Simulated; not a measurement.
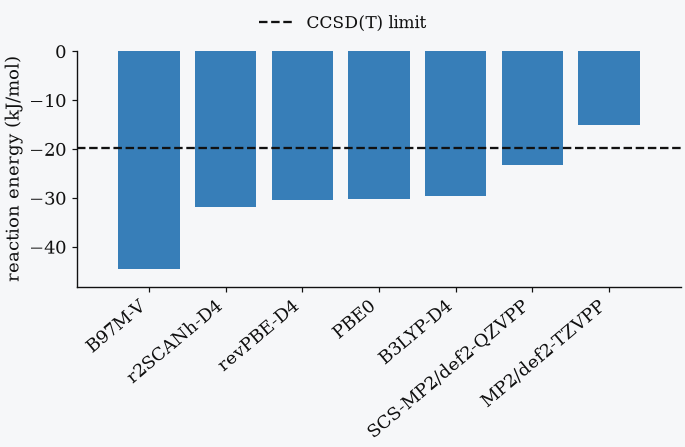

Electronic reaction energy of CH₄F₂InN (C[NH][In]([F])[F]) + HF (F) → InF₃ ([F][In]([F])[F]) + CH₅N (CN) (SMILES in brackets) at several levels (functionals in def2-TZVPP unless a basis is named), isolated molecules at PBE0-D4 triple-zeta geometries, minima by their frequencies, no zero-point or thermal terms. The line is frozen-core CCSD(T) at the basis limit (MP2 extrapolated from triple and quadruple zeta, plus CCSD(T) less MP2 in a smaller set). No dispersion term is added to PBE0. The distance of SCS-MP2/def2-QZVPP and MP2/def2-TZVPP to the limit includes basis error. Core potentials past Kr.

What do zero-point energy and temperature add?

Zero-point change 7.3 kJ/mol; at 298.15 K and 1 bar the CCSD(T) limit plus thermal terms gives an enthalpy of reaction of −16.0 and a free energy of −16.5 kJ/mol (harmonic PBE0-D4 modes, ideal gas).

What range do the values span, the line included?

From −44.6 kJ/mol (B97M-V) to −15.1 kJ/mol (MP2/def2-TZVPP).

Note: outer-core shells are correlated without core-valence functions, which makes the correlated values less sure; spin-orbit coupling is left out, and with In it can shift these values; one conformer of each flexible molecule.
